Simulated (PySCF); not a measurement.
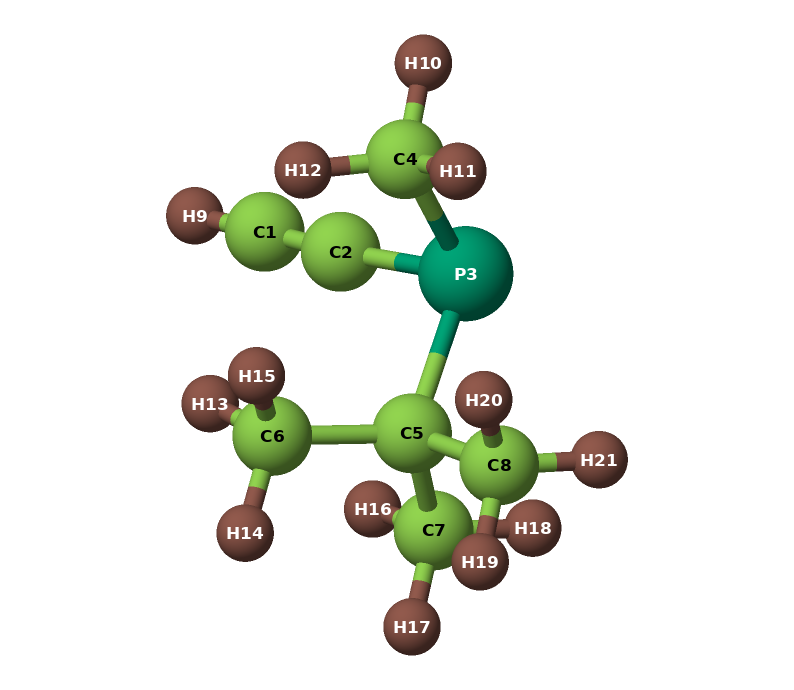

Every bond is drawn as one stick. The computed structure is the end point of a GFN2-xTB optimisation. No frequency run is at hand to confirm it as a minimum. Level of theory: PBE0/pcSseg-1 (PySCF 2.14.0).

Which bond between heavy atoms has the highest Mayer bond order?

C1–C2, 2.58, at a length of 1.203 Å.

List the Mayer bond orders of C1–C2, C2–P3, P3–C4, P3–C5, C5–C6, C5–C7, C5–C8 (bonds between heavy atoms, one of each equivalent set).

```tsv
bond	Mayer order	length (Å)
C1–C2	2.58	1.203
C2–P3	0.86	1.768
P3–C4	0.99	1.857
P3–C5	0.92	1.900
C5–C6	0.98	1.525
C5–C7	1.00	1.529
C5–C8	1.01	1.528
```

The geometry is semi-empirical. Around P such bond lengths and angles can be off by a tenth of an ångström or more and by several degrees, and values that hang on the shape move with them.

Cost: the PBE0/pcSseg-1 NMR shielding run behind this (21 atoms in its input) took 40 s (wall time) on one thread of Arm Neoverse V1, with a peak memory of 0.95 GiB. The host was shared with other jobs.
